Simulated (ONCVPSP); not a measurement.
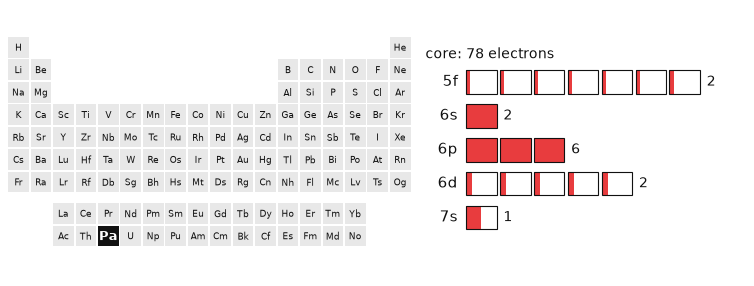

Figure 1. Left, the place of protactinium in the periodic table; right, the valence shells of the reference configuration: a box for each of the 2l + 1 orbitals, shaded by the share of the shell that is filled, with the electron count at the right.

# Pseudopotential generation: Pa (part 1 of 2)

System: protactinium (Pa, Z = 91), core [Xe] 4f14 5d10, reference valence 5f2 6s2 6p6 6d2 7s1, valence charge 13.
Method: ONCV potential, PBE, fully relativistic, made with ONCVPSP 4.0.1.

Input:
```
# ATOM AND REFERENCE CONFIGURATION
# atsym  z   nc   nv     iexc    psfile
  Pa 91.00   13    5        4      upf
#
#   n    l    f
    1    0    2.00
    2    0    2.00
    2    1    6.00
    3    0    2.00
    3    1    6.00
    3    2   10.00
    4    0    2.00
    4    1    6.00
    4    2   10.00
    4    3   14.00
    5    0    2.00
    5    1    6.00
    5    2   10.00
    5    3    2.00
    6    0    2.00
    6    1    6.00
    6    2    2.00
    7    0    1.00
#
# PSEUDOPOTENTIAL AND OPTIMIZATION
# lmax
    3
#
#   l,   rc,      ep,       ncon, nbas, qcut
    0    2.15    0.00    3    7    5.30
    1    1.90    0.00    3    7    4.10
    2    4.00    0.00    5    9    3.60
    3    1.15    0.00    5    8   10.30
#
# LOCAL POTENTIAL
# lloc, lpopt,  rc(5),   dvloc0
    4    3    0.80    0.00
#
# VANDERBILT-KLEINMAN-BYLANDER PROJECTORs
# l, nproj, debl
    0    2    1.80
    1    1    2.00
    2    2    0.60
    3    3    2.30
#
# MODEL CORE CHARGE
# icmod, fcfact, rcfact
    1    0.30    0.00
#
# LOG DERIVATIVE ANALYSIS
# epsh1, epsh2, depsh
   -3.00    5.00    0.02
#
# OUTPUT GRID
# rlmax, drl
    6.00    0.01
#
# TEST CONFIGURATIONS
# ncnf
    4
# nvcnf
#   n    l    f
    5
    5    3    2.00
    6    0    2.00
    6    1    6.00
    6    2    1.00
    7    0    2.00
#
    5
    5    3    2.00
    6    0    2.00
    6    1    6.00
    6    2    1.00
    7    0    1.00
#
    5
    5    3    2.00
    6    0    2.00
    6    1    6.00
    6    2    1.00
    7    0    0.00
#
    5
    5    3    2.00
    6    0    2.00
    6    1    6.00
    6    2    0.00
    7    0    0.00
#
```

Hardware: 1 CPU thread, shared host.

Launched with:
```bash
oncvpspr.x < Pa.dat > Pa.out
```

The program's output (extracts):
```
ONCVPSP  (Optimized Norm-Conservinng Vanderbilt PSeudopotential)
relativistic version 4.0.1

#   n    l    f        energy (Ha)
    1    0    2.00    -4.1450709D+03
    2    0    2.00    -7.7084130D+02
    2    1    6.00    -6.0951751D+02    -7.4282953D+02
    3    0    2.00    -1.9378886D+02
    3    1    6.00    -1.5047861D+02    -1.8110623D+02
    3    2   10.00    -1.2415308D+02    -1.3039894D+02
    4    0    2.00    -4.8974337D+01
    4    1    6.00    -3.5349288D+01    -4.3288111D+01
    4    2   10.00    -2.4830207D+01    -2.6293666D+01
    4    3   14.00    -1.2564944D+01    -1.2942159D+01
    5    0    2.00    -1.0749320D+01
    5    1    6.00    -6.7210982D+00    -8.5674907D+00
    5    2   10.00    -3.2654537D+00    -3.5377112D+00
    5    3    2.00    -4.4080714D-02    -6.9287926D-02
    6    0    2.00    -1.6392448D+00
    6    1    6.00    -7.2099393D-01    -1.0183713D+00
    6    2    2.00    -6.5069216D-02    -8.0723511D-02
    7    0    1.00    -1.4168001D-01

Reference configufation results
  iterations    29
  all-electron total energy (Ha)   -2.73019381D+04

Begin loop to  construct optimized pseudo wave functions
and semi-local pseudopoentials for all angular momenta

Calculating optimized projector #   1

 for l=   0

    Fraction of norm inside rc  0.900766
    Optimizing pswf for qcut=   5.31 a_B^-1,  ecut=  14.08 Ha
    Residual kinetic energy error=  7.85D-06 Ha

    Energy error per electron        Cutoff
         Ha          eV             Ha
         0.01000     0.27211        8.03
         0.00100     0.02721       10.41
         0.00010     0.00272       12.16
         0.00001     0.00027       14.60

Calculating optimized projector #   2

 for l=   0

    Fraction of norm inside rc  0.050487
    Optimizing pswf for qcut=   5.31 a_B^-1,  ecut=  14.08 Ha
    Residual kinetic energy error=  4.33D-06 Ha

    Energy error per electron        Cutoff
         Ha          eV             Ha
         0.01000     0.27211        6.40
         0.00100     0.02721        9.46
         0.00010     0.00272       11.63
         0.00001     0.00027       13.79

Calculating optimized projector #   1

 for l=   1

    Fraction of norm inside rc  0.512993
    Optimizing pswf for qcut=   4.10 a_B^-1,  ecut=   8.40 Ha
    Residual kinetic energy error=  3.11D-03 Ha

    Energy error per electron        Cutoff
         Ha          eV             Ha
         0.01000     0.27211        6.29
         0.00100     0.02721       17.84
         0.00010     0.00272       48.42
         0.00001     0.00027      100.89

Calculating optimized projector #   1

 for l=   1

    Fraction of norm inside rc  0.675494
    Optimizing pswf for qcut=   4.10 a_B^-1,  ecut=   8.40 Ha
    Residual kinetic energy error=  2.79D-03 Ha

    Energy error per electron        Cutoff
         Ha          eV             Ha
         0.01000     0.27211        4.16
         0.00100     0.02721       23.38
         0.00010     0.00272       56.26

   Wellstate for l =  2  n =  8 kap= -3
     eigenvalue =   0.5349
     asymptotic potential =   1.0349
     half-point radius =  8.9763

Calculating optimized projector #   1

 for l=   2

    Fraction of norm inside rc  0.677709
    Optimizing pswf for qcut=   3.60 a_B^-1,  ecut=   6.48 Ha
    Residual kinetic energy error=  1.07D-06 Ha

    Energy error per electron        Cutoff
         Ha          eV             Ha
         0.01000     0.27211        2.86
         0.00100     0.02721        4.03
         0.00010     0.00272        4.95
         0.00001     0.00027        5.74

Calculating optimized projector #   2

 for l=   2

    Fraction of norm inside rc  0.189652
    Optimizing pswf for qcut=   3.60 a_B^-1,  ecut=   6.48 Ha
    Residual kinetic energy error=  3.41D-06 Ha

    Energy error per electron        Cutoff
         Ha          eV             Ha
         0.01000     0.27211        3.14
         0.00100     0.02721        4.36
         0.00010     0.00272        5.25
         0.00001     0.00027        6.21

   Wellstate for l =  2  n =  8 kap=  2
     eigenvalue =   0.5193

Calculating optimized projector #   1

 for l=   2

    Fraction of norm inside rc  0.735611
    Optimizing pswf for qcut=   3.60 a_B^-1,  ecut=   6.48 Ha
    Residual kinetic energy error=  2.39D-06 Ha

    Energy error per electron        Cutoff
         Ha          eV             Ha
         0.01000     0.27211        3.13
         0.00100     0.02721        4.31
         0.00010     0.00272        5.16
         0.00001     0.00027        5.99

Calculating optimized projector #   2

 for l=   2

    Fraction of norm inside rc  0.194976
    Optimizing pswf for qcut=   3.60 a_B^-1,  ecut=   6.48 Ha
    Residual kinetic energy error=  7.39D-06 Ha

    Energy error per electron        Cutoff
         Ha          eV             Ha
         0.01000     0.27211        3.29
         0.00100     0.02721        4.57
         0.00010     0.00272        5.47
         0.00001     0.00027        6.78

   Wellstate for l =  3  n =  7 kap= -4
     eigenvalue =   2.2559
     asymptotic potential =   2.7559
     half-point radius =  3.7893

   Wellstate for l =  3  n =  8 kap= -4
     eigenvalue =   4.5559
     asymptotic potential =   5.0559
     half-point radius =  3.4320

Calculating optimized projector #   1

 for l=   3

    Fraction of norm inside rc  0.309095
    Optimizing pswf for qcut=  10.29 a_B^-1,  ecut=  52.89 Ha
    Residual kinetic energy error=  2.56D-03 Ha

    Energy error per electron        Cutoff
         Ha          eV             Ha
         0.01000     0.27211       44.67
         0.00100     0.02721       78.19
         0.00010     0.00272      171.46
         0.00001     0.00027      200.67

Calculating optimized projector #   2

 for l=   3

    Fraction of norm inside rc  0.071400
    Optimizing pswf for qcut=  10.29 a_B^-1,  ecut=  52.89 Ha
    Residual kinetic energy error=  2.46D-03 Ha

    Energy error per electron        Cutoff
         Ha          eV             Ha
         0.01000     0.27211       43.13
         0.00100     0.02721       58.96
         0.00010     0.00272      119.60
         0.00001     0.00027      222.12

Calculating optimized projector #   3

 for l=   3

    Fraction of norm inside rc  0.050295
    Optimizing pswf for qcut=  10.29 a_B^-1,  ecut=  52.89 Ha
    Residual kinetic energy error=  4.57D-03 Ha

    Energy error per electron        Cutoff
         Ha          eV             Ha
         0.01000     0.27211       47.05
         0.00100     0.02721       98.34
         0.00010     0.00272      281.03
         0.00001     0.00027      318.42

   Wellstate for l =  3  n =  7 kap=  3
     eigenvalue =   2.2307

   Wellstate for l =  3  n =  8 kap=  3
     eigenvalue =   4.5477

Calculating optimized projector #   1

 for l=   3

    Fraction of norm inside rc  0.332685
    Optimizing pswf for qcut=  10.29 a_B^-1,  ecut=  52.89 Ha
    Residual kinetic energy error=  2.95D-03 Ha

    Energy error per electron        Cutoff
         Ha          eV             Ha
         0.01000     0.27211       45.65
         0.00100     0.02721       82.95
         0.00010     0.00272      172.30
         0.00001     0.00027      198.01

Calculating optimized projector #   2

 for l=   3

    Fraction of norm inside rc  0.070988
    Optimizing pswf for qcut=  10.29 a_B^-1,  ecut=  52.89 Ha
    Residual kinetic energy error=  2.46D-03 Ha

    Energy error per electron        Cutoff
         Ha          eV             Ha
         0.01000     0.27211       43.51
         0.00100     0.02721       58.59
         0.00010     0.00272      112.30
         0.00001     0.00027      214.35

Calculating optimized projector #   3

 for l=   3

    Fraction of norm inside rc  0.049994
    Optimizing pswf for qcut=  10.29 a_B^-1,  ecut=  52.89 Ha
    Residual kinetic energy error=  4.66D-03 Ha

    Energy error per electron        Cutoff
         Ha          eV             Ha
         0.01000     0.27211       47.36
         0.00100     0.02721       97.77
         0.00010     0.00272      279.05
         0.00001     0.00027      317.25

Construct Vanderbilt / Kleinmman-Bylander projectors

B matrix Hermiticity error, ll=  0  kap= -1
   1   2    1.3667D-04

  Orthonormal projector coefficients  1.6736E+01  1.1727E+00

B matrix Hermiticity error, ll=  2  kap= -3
   1   2   -2.2632D-05

  Orthonormal projector coefficients  6.4161E+00  3.8020E-01

B matrix Hermiticity error, ll=  2  kap=  2
   1   2   -2.4465D-05

  Orthonormal projector coefficients  7.9132E+00  6.1388E-01

B matrix Hermiticity error, ll=  3  kap= -4
   1   2   -3.2094D-04
   1   3    6.0945D-04
   2   3    1.7962D-04

  Orthonormal projector coefficients -1.3698E+02  8.0187E+00  3.7855E+00

B matrix Hermiticity error, ll=  3  kap=  3
   1   2   -3.3640D-04
   1   3    6.3546D-04
   2   3    1.8052D-04

  Orthonormal projector coefficients -1.3455E+02  7.6620E+00  3.7815E+00

 Orthonormal scalar projector coefficients, l =  1
  9.4135E+00  5.6593E-02

 Orthonormal spin-orbit projector coefficients, l =  1
 -1.7380E+00  6.1305E-01

 Orthonormal scalar projector coefficients, l =  2
  6.9937E+00  4.9028E-01  4.6273E-03  1.5985E-05

 Orthonormal spin-orbit projector coefficients, l =  2
 -7.4379E-01  4.2508E-02  9.3741E-03 -3.8033E-04

 Orthonormal scalar projector coefficients, l =  3
 -1.3583E+02  7.8362E+00  3.7840E+00 -9.2790E-02  8.4237E-03  6.7633E-04

 Orthonormal spin-orbit projector coefficients, l =  3
 -2.6174E+00  2.0013E+00  1.4961E-01 -1.2356E-01 -3.0260E-02  2.6912E-02

Model core correction analysis
  based on d2Exc/dn_idn_j

d2excae - all-electron derivatives

   -1.196093D-02   -1.308546D-02   -1.033936D-02   -4.136592D-03
   -2.301023D-03
   -1.308419D-02   -1.919889D-02   -1.464218D-02   -3.352030D-03
   -1.234739D-03
   -1.033060D-02   -1.464252D-02   -1.485296D-02   -6.297127D-03
   -2.226475D-03
   -4.192859D-03   -3.361604D-03   -6.384703D-03   -8.823580D-03
   -6.872928D-03
   -2.437532D-03   -1.251062D-03   -2.386081D-03   -7.214547D-03
   -7.789059D-03

d2excps - pseudofunction derivatives with no core correction

   -2.945436D-02   -2.799182D-02   -1.929600D-02   -6.343607D-03
   -4.068612D-03
   -2.799049D-02   -3.081078D-02   -2.228849D-02   -5.325318D-03
   -2.174947D-03
   -1.928362D-02   -2.228948D-02   -2.113869D-02   -8.953729D-03
   -3.259811D-03
   -6.426974D-03   -5.339507D-03   -9.083539D-03   -1.208895D-02
   -9.279777D-03
   -4.271000D-03   -2.199053D-03   -3.496005D-03   -9.786075D-03
   -1.044186D-02

rms 2nd derivative error    7.140778E-03

Polynomial model core charge

d2excps - pseudofunction derivatives with core correction

   -1.506591D-02   -1.668951D-02   -1.410276D-02   -5.899329D-03
   -2.973433D-03
   -1.668760D-02   -2.122423D-02   -1.774976D-02   -4.945350D-03
   -1.288806D-03
   -1.408962D-02   -1.775015D-02   -1.911567D-02   -8.840581D-03
   -2.837021D-03
   -5.982633D-03   -4.959448D-03   -8.970386D-03   -1.209068D-02
   -9.225536D-03
   -3.175591D-03   -1.312803D-03   -3.073203D-03   -9.731790D-03
   -1.034354D-02

rms 2nd derivative error    2.537491E-03

Pseudoatom total energy  -43.472406

Diagnostic tests using Vanderbilt-Kleinman-Bylander pseudopotentials
  relativistic with J = L +/- 1/2 projectors

   l  kap   rcore       rmatch      e in        delta e    norm test   slope test

   0  -1   2.1546717   2.2200922  -1.6392448   0.0000138   1.0001410   1.0001487
   0  -1   2.1546717   2.2200922  -0.1416800   0.0000021   1.0000365   1.0000324

   1  -2   1.9003059   1.9580033  -0.7209939   0.0000954   1.0000090   1.0004086
   1   1   1.9003059   1.9580033  -1.0183713   0.0001211   1.0000024   1.0001757

   2  -3   4.0139420   4.1358140  -0.0650692  -0.0000001   1.0000217   1.0000271
   2   2   4.0139420   4.1358140  -0.0807235   0.0000003   1.0000242   1.0000244
   2  -3   4.0139420   4.1358140   0.5349308   0.0000029   1.0000757   1.0000757
   2   2   4.0139420   4.1358140   0.5251934   0.0000034   1.0000774   1.0000774

   3  -4   1.1566211   1.1917386  -0.0440807   0.0000471   1.0001770   1.0005914
   3   3   1.1566211   1.1917386  -0.0692879   0.0002063   1.0002659   0.9998954
   3  -4   1.1566211   1.1917386   2.2559193   0.0000899   1.0005619   1.0005619
   3   3   1.1566211   1.1917386   2.2476707   0.0001059   1.0005737   1.0005737
   3  -4   1.1566211   1.1917386   4.5559193   0.0000823   1.0007319   1.0007319
   3   3   1.1566211   1.1917386   4.5475803   0.0000988   1.0007333   1.0007333

Diagnostic tests using Vanderbilt-Kleinman-Bylander pseudopotentials
  relativistic with scalar and spin-orbit non-local projectors

   l  kap   rcore       rmatch      e in        delta e    norm test   slope test

   0  -1   2.1546717   2.2200922  -1.6392448   0.0000138   1.0001410   1.0001487
   0  -1   2.1546717   2.2200922  -0.1416800   0.0000021   1.0000365   1.0000324

   1  -2   1.9003059   1.9580033  -0.7209939   0.0000954   1.0000090   1.0004086
   1   1   1.9003059   1.9580033  -1.0183713   0.0001211   1.0000024   1.0001757

   2  -3   4.0139420   4.1358140  -0.0650692  -0.0009179   1.0016379   0.9903386
   2   2   4.0139420   4.1358140  -0.0807235  -0.0011757   1.0022545   0.9914473
   2  -3   4.0139420   4.1358140   0.5349308  -0.0009290   0.9985665   0.9985665
   2   2   4.0139420   4.1358140   0.5251934  -0.0007270   0.9987839   0.9987839

   3  -4   1.1566211   1.1917386  -0.0440807  -0.0000123   1.0001086   0.9995507
   3   3   1.1566211   1.1917386  -0.0692879   0.0001463   1.0002087   0.9991857
   3  -4   1.1566211   1.1917386   2.2559193   0.0001643   1.0004702   1.0004702
   3   3   1.1566211   1.1917386   2.2476707   0.0002121   1.0004748   1.0004748
   3  -4   1.1566211   1.1917386   4.5559193   0.0008001   1.0005448   1.0005448
   3   3   1.1566211   1.1917386   4.5475803   0.0008933   1.0005351   1.0005351

Ghost test for J = L + 1/2

 Testing for bound ghosts
   n   l    E NL Schr. Eq   E Basis Diag.   E Cutoff

       0                      -19.319407     40.92  WARNING - GHOST(-)
   1   0       -1.639231       -1.639209     40.92
   2   0       -0.141678       -0.103116     40.92

       1                      -11.679200     42.80  WARNING - GHOST(-)
   2   1       -0.720899       -0.720344     42.80

       2                       -3.235939     27.52  WARNING - GHOST(-)
   3   2       -0.065069       -0.064752     27.52

       3                       -4.853091    367.98  WARNING - GHOST(-)
   4   3       -0.044034       -0.002033    367.98

 Testing for highly-localized positive-energy ghosts
       l    <radius>/rc     E Basis Diag.   E Cutoff

       0        0.748029        3.078622     40.92  WARNING - GHOST(+)

       3        0.452894       81.465135    367.98  WARNING - GHOST(+)

       3        0.852629      164.125900    367.98  WARNING - GHOST(+)

Ghost test for J = L - 1/2

 Testing for bound ghosts
   n   l    E NL Schr. Eq   E Basis Diag.   E Cutoff

       0                      -19.319407     40.92  WARNING - GHOST(-)
   1   0       -1.639231       -1.639209     40.92
   2   0       -0.141678       -0.103116     40.92

       1                       -9.727025     42.80  WARNING - GHOST(-)
   2   1       -1.018250       -1.018094     42.80

       2                       -2.042271     27.52  WARNING - GHOST(-)
   3   2       -0.080723       -0.080553     27.52

       3                       -4.252882    367.98  WARNING - GHOST(-)
   4   3       -0.069082       -0.032262    367.98

 Testing for highly-localized positive-energy ghosts
       l    <radius>/rc     E Basis Diag.   E Cutoff

       0        0.748029        3.078622     40.92  WARNING - GHOST(+)

       3        0.394670       83.167419    367.98  WARNING - GHOST(+)

       3        0.779979      170.740804    367.98  WARNING - GHOST(+)

Test configuration 0

   n   l kap    f        eae           eps        diff
   1   0  -1  2.0000-4145.07090736
   2   0  -1  2.0000 -770.84129917
   2   1  -2  4.0000 -609.51751480
   2   1   1  2.0000 -742.82953098
   3   0  -1  2.0000 -193.78885967
   3   1  -2  4.0000 -150.47860864
   3   1   1  2.0000 -181.10622827
   3   2  -3  6.0000 -124.15308061
   3   2   2  4.0000 -130.39894355
   4   0  -1  2.0000  -48.97433734
   4   1  -2  4.0000  -35.34928776
   4   1   1  2.0000  -43.28811106
   4   2  -3  6.0000  -24.83020720
   4   2   2  4.0000  -26.29366556
   4   3  -4  8.0000  -12.56494377
   4   3   3  6.0000  -12.94215904
   5   0  -1  2.0000  -10.74931957
   5   1  -2  4.0000   -6.72109822
   5   1   1  2.0000   -8.56749069
   5   2  -3  6.0000   -3.26545370
   5   2   2  4.0000   -3.53771120
   5   3  -4  1.1429   -0.04408071   -0.04403366    4.71E-05
   5   3   3  0.8571   -0.06928793   -0.06908162    2.06E-04
   6   0  -1  2.0000   -1.63924483   -1.63923101    1.38E-05
   6   1  -2  4.0000   -0.72099393   -0.72089854    9.54E-05
   6   1   1  2.0000   -1.01837130   -1.01825022    1.21E-04
   6   2  -3  1.2000   -0.06506922   -0.06506931   -9.08E-08
   6   2   2  0.8000   -0.08072351   -0.08072321    3.00E-07
   7   0  -1  1.0000   -0.14168001   -0.14167792    2.09E-06

    Total energies and differences
      AE_ref= -2.73019381E+04  AE_tst= -2.73019381E+04  dif=  0.00E+00
      PS_ref= -4.34724065E+01  PS_tst= -4.34724065E+01  dif=  1.14E-13
      PSP excitation error= -1.14E-13

Test configuration 1
```

(Continued in part 2.) Outcome of the run: generated, with a ghost state.

Cost: the ONCVPSP run behind this took 8.1 s (wall time) on one thread (processor not recorded).
